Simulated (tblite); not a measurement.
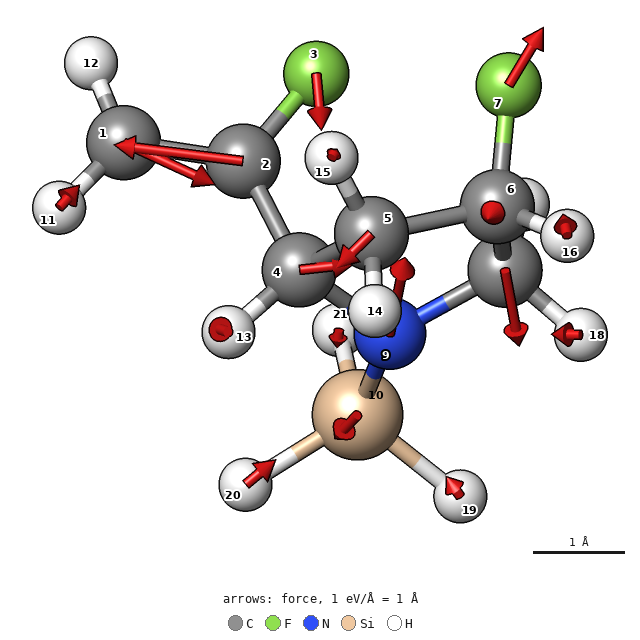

Starting geometry of C₆H₁₁F₂NSi with the computed forces as red arrows. A ball-and-stick model, seen from a free direction.

Theory: GFN2-xTB geometry optimisation, gas phase in tblite 0.8.0. 

**What follows when this structure is relaxed?**

It isn't relaxed: the largest force vector, on a C atom, is 1.45 eV/Å. The final displacements have little in common with the starting forces (cosine between the two patterns 0.02). After 141 geometry steps the energy has fallen by 0.234 eV. The largest move after the best rigid fit is that of an F atom, 1.37 Å. Largest moves by element: F 1.37 Å, H 1.12 Å, C 0.43 Å, Si 0.23 Å, N 0.16 Å. Some distances before and after: C–N 1.469 → 1.440 Å, C–C 1.344 → 1.319 Å, H–Si 1.487 → 1.463 Å, C–F 1.359 → 1.374 Å. Bond angles that change, for instance: N–Si–H 108.6° → 115.4°, F–C–C 119.3° → 112.9°, C–C–H 113.0° → 108.1°. Among other motions, torsion angles change about C–C by about 55°, C–C by about 45°, C–C by about 40°.

Time and hardware: the GFN2-xTB geometry optimisation behind this (21 atoms in its input) took 1.3 s (wall time) on one thread of Arm Neoverse V1, with a peak memory of 0.18 GiB. The host was shared, so the time is rough.
